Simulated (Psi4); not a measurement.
# C3H6O (cyclopropanol): HF/STO-3G

What is the energy change on altering one bond length of C3H6O (cyclopropanol) at HF/STO-3G? 

The results are computed with Psi4 1.11.

1 further run of the same task is left out (set aside as unsound or not needed).

## 1. Starting point

C3H6O has 10 atoms, charge 0, and is taken as a singlet. SMILES: `OC1CC1`. Geometry: relaxed at PBE0-D4/def2-TZVP. This is one conformer, not always the lowest.

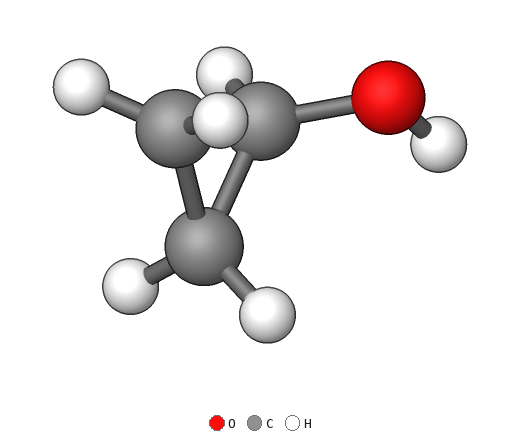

Viewed from a chosen angle; oxygen red, carbon grey, hydrogen white.

## 2. Energy and forces at HF/STO-3G

The input, job.inp:

```
memory 2.2 GB

molecule geom {
  0 1
  O
  C 1 r2
  C 2 r3 1 a3
  C 2 r4 1 a4 3 d4
  H 1 r5 2 a5 4 d5
  H 2 r6 1 a6 5 d6
  H 3 r7 2 a7 6 d7
  H 3 r8 7 a8 2 d8
  H 4 r9 2 a9 6 d9
  H 4 r10 9 a10 2 d10

  r2 = 1.392826
  r3 = 1.495909
  a3 = 119.36647
  r4 = 1.483732
  a4 = 116.07874
  d4 = 69.55942
  r5 = 0.961015
  a5 = 108.14363
  d5 = 144.36298
  r6 = 1.088155
  a6 = 114.89536
  d6 = -73.03926
  r7 = 1.083082
  a7 = 118.72315
  d7 = 0.57106
  r8 = 1.083104
  a8 = 115.17944
  d8 = -145.45977
  r9 = 1.082464
  a9 = 118.6671
  d9 = -0.90071
  r10 = 1.08254
  a10 = 115.25007
  d10 = 144.06542
  symmetry c1
  no_reorient
  no_com
}

set basis STO-3G
set puream true
set e_convergence 1e-09
set d_convergence 1e-08
set scf_type pk

energy_value, wavefunction = gradient("scf", return_wfn=True)
oeprop(wavefunction, "DIPOLE", "QUADRUPOLE", "MULLIKEN_CHARGES")
```

Started as:

```sh
$ psi4 job.inp job.out -n 1
```

job.out:

```text
[...]
  Running in c1 symmetry.
[...]
  Nuclear repulsion =  124.895449479665828
[...]
  Multiplicity = 1
[...]
  Nalpha       = 16
  Nbeta        = 16
[...]
    Number of basis functions: 26
[...]
   @RHF iter   1:  -189.43834740348439   -2.85025e+00   1.06503e-02 ADIIS/DIIS
[...]
   @RHF iter  10:  -189.49461837270684   -1.16529e-12   7.05993e-09 DIIS
[...]
    Orbital Energies [Eh]
    ---------------------
    Doubly Occupied:
       1A    -20.261808     2A    -11.090611     3A    -11.040561
       4A    -11.038515     5A     -1.300533     6A     -1.083541
       7A     -0.793005     8A     -0.765247     9A     -0.659825
      10A     -0.604290    11A     -0.554755    12A     -0.487530
      13A     -0.476340    14A     -0.422241    15A     -0.365516
      16A     -0.335994
[...]
  @RHF Final Energy:  -189.49461837270684
   => Energetics <=
    Nuclear Repulsion Energy =            124.8954494796658281
    One-Electron Energy =                -506.2195103354010826
    Two-Electron Energy =                 191.8294424830284015
    Total Energy =                       -189.4946183727068387
[...]
  -Total Gradient:
     Atom            X                  Y                   Z
    ------   -----------------  -----------------  -----------------
       1       -0.041874209819    -0.011849062165     0.020476156522
       2        0.019081866537    -0.011627835352    -0.004815371566
       3       -0.001538210063     0.008998422421    -0.006718059651
       4       -0.012663060871     0.005831064453    -0.007387081536
       5        0.036811017142     0.008883203358     0.003342694106
       6        0.001651905907    -0.001195822017    -0.002977717701
       7       -0.001289839438     0.000985701291     0.002490776615
       8        0.000819723085    -0.000915690494    -0.003048810473
       9       -0.000504024691     0.001343518593     0.001882521209
      10       -0.000495167790    -0.000453500088    -0.003245107522
[...]
 Multipole Moments:
 ------------------------------------------------------------------------------------
     Multipole            Electronic (a.u.)      Nuclear  (a.u.)        Total (a.u.)
 ------------------------------------------------------------------------------------
 L = 1.  Multiply by 2.5417464519 to convert [e a0] to [Debye]
 Dipole X            :         -0.4043582           -0.0545808           -0.4589390
 Dipole Y            :          0.9398847           -1.0812945           -0.1414098
 Dipole Z            :         -2.0316473            2.3063093            0.2746620
 Magnitude           :                                                    0.5532277
 L = 2.  Multiply by 1.3450342976 to convert [e a0^2] to [Debye ang]
 Quadrupole XX       :        -68.7150339           52.5726669          -16.1423670
 Quadrupole XY       :          1.2321174           -1.4470107           -0.2148933
[...]
```

It took 2 s on 1 thread of AMD EPYC 7R43 (Zen 3), shared host; peak memory 0.18 GiB.

## 3. The distorted shape, same level

The input, c3h6o.in:

```
memory 2.2 GB

molecule {
  0 1
  O     -0.500239     1.004927    -1.326127
  C     -0.421969     0.338357    -0.105667
  C      0.314101    -0.961463    -0.025597
  C      0.917021     0.300997     0.532433
  H     -1.133509     0.540967    -1.880437
  H     -1.414620     0.488780     0.641340
  H     -0.041279    -1.719403     0.661643
  H      0.737851    -1.338353    -0.948367
  H      0.983941     0.418997     1.606363
  H      1.724121     0.749577    -0.032597
  units angstrom
  symmetry c1
  no_reorient
  no_com
}

set {
  basis STO-3G
  reference rhf
  puream true
  e_convergence 1e-09
  d_convergence 1e-08
  scf_type pk
}

energy_value = gradient("hf")
print_variables()
```

Started as:

```sh
$ psi4 -i c3h6o.in -o c3h6o.out -n 1
```

c3h6o.out:

```text
[...]
  Running in c1 symmetry.
[...]
  Nuclear repulsion =  124.194797137071689
[...]
  Multiplicity = 1
[...]
  Nalpha       = 16
  Nbeta        = 16
[...]
    Number of basis functions: 26
[...]
   @RHF iter   1:  -189.42075926631725   -2.93645e+00   1.07537e-02 DIIS/ADIIS
[...]
   @RHF iter  10:  -189.47798221964231   -6.82121e-13   4.28232e-09 DIIS
[...]
    Orbital Energies [Eh]
    ---------------------
    Doubly Occupied:
       1A    -20.265382     2A    -11.094216     3A    -11.040418
       4A    -11.038712     5A     -1.301910     6A     -1.081849
       7A     -0.792746     8A     -0.744741     9A     -0.649297
      10A     -0.600645    11A     -0.546044    12A     -0.486059
      13A     -0.472201    14A     -0.421524    15A     -0.360936
      16A     -0.333098
[...]
  @RHF Final Energy:  -189.47798221964231
   => Energetics <=
    Nuclear Repulsion Energy =            124.1947971370716886
    One-Electron Energy =                -504.8859996487898911
    Two-Electron Energy =                 191.2132202920758743
    Total Energy =                       -189.4779822196423140
[...]
 Multipole Moments:
 ------------------------------------------------------------------------------------
     Multipole            Electronic (a.u.)      Nuclear  (a.u.)        Total (a.u.)
 ------------------------------------------------------------------------------------
 L = 1.  Multiply by 2.5417464519 to convert [e a0] to [Debye]
 Dipole X            :         -3.5138333            3.2305076           -0.2833257
 Dipole Y            :        -10.3759520            9.9160109           -0.4599411
 Dipole Z            :         15.4681387          -15.4089345            0.0592041
 Magnitude           :                                                    0.5434376
[...]
  -Total Gradient:
     Atom            X                  Y                   Z
    ------   -----------------  -----------------  -----------------
       1       -0.026002418927    -0.037091179635    -0.000696494020
       2        0.097308118977    -0.009677704548    -0.059989731788
       3       -0.004063818836     0.010433302077    -0.002386490530
       4       -0.013444134202    -0.000587349274    -0.008249121984
       5        0.026467187047     0.022719525691     0.014985371881
       6       -0.077236981072     0.012721161425     0.057839616250
       7       -0.002011177118    -0.000881377742     0.002282249000
       8        0.001053812287     0.001404837519    -0.002712319456
       9       -0.001555169156     0.000167064647     0.002115122431
      10       -0.000515418999     0.000791719840    -0.003188201784
[...]
```

Wall time 2 s (1 thread of AMD EPYC 7R43 (Zen 3), shared host); peak memory 0.18 GiB.

## 4. Summary of results

At HF/STO-3G:

| quantity | value |
| --- | --- |
| first shape: total energy | -189.49462 Eh |
| first shape: dipole moment | 1.41 D |
| first shape: HOMO energy | -9.14 eV |
| first shape: LUMO energy | 13.33 eV |
| first shape: HOMO–LUMO gap | 22.47 eV |
| first shape: largest force on an atom | 2.473 eV/Å |
| distorted shape: total energy | -189.47798 Eh |
| distorted shape: dipole moment | 1.38 D |
| distorted shape: HOMO energy | -9.06 eV |
| distorted shape: LUMO energy | 13.35 eV |
| distorted shape: HOMO–LUMO gap | 22.41 eV |
| distorted shape: largest force on an atom | 5.899 eV/Å |
| energy change with the C2–H6 bond stretched from 1.088 to 1.251 Å | 0.453 eV |

In words: With the C2–H6 bond stretched from 1.088 to 1.251 Å the energy rises by 0.45 eV (43.7 kJ/mol). The first shape isn't relaxed at this level, so the change isn't measured from a minimum. The minimal basis adds a large error of its own. The largest force (first shape) is 2.47 eV/Å: the shape isn't a stationary point for this species at this level.
